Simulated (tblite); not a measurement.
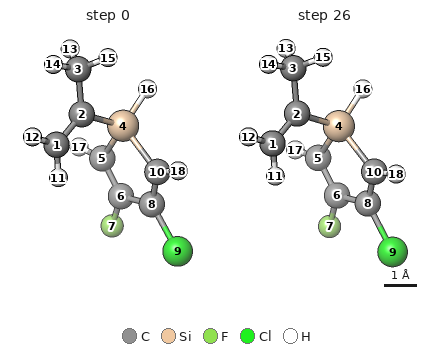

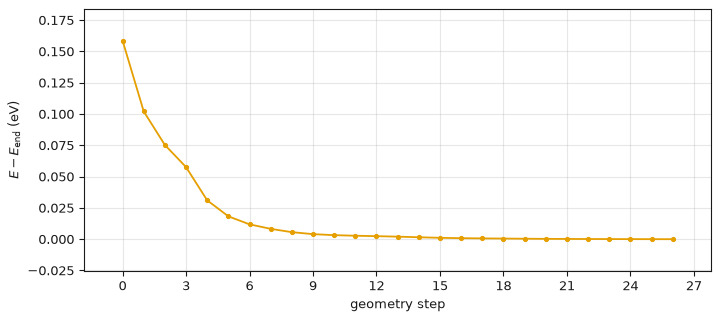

First and last geometry of a relaxation of C₇H₈ClFSi, with the history of the run. A ball-and-stick model, seen from a free direction.

All numbers below come from GFN2-xTB geometry optimisation, gas phase in tblite. 

> What do the curves and the structures tell?

It converged. The energy falls by 0.159 eV in 26 geometry steps. The largest moves after the best rigid fit, 0.12 Å, are those of H17 and H18. Largest moves by element: H 0.12 Å, Cl 0.07 Å, F 0.06 Å, C 0.05 Å, Si 0.02 Å. Near-neighbour distances that change, for instance: C2–Si4 1.863 → 1.892 Å, C1–C2 1.356 → 1.327 Å, C3–H15 1.109 → 1.088 Å, C8–Cl9 1.703 → 1.723 Å. Among the angles between lasting bonds that change: Si4–C5–H17 123.1° → 130.5°, Si4–C10–H18 122.3° → 129.4°, C8–C10–H18 127.4° → 122.2°. The run took 0.48 s on 1 thread of Arm Neoverse N1, with other jobs on the host.
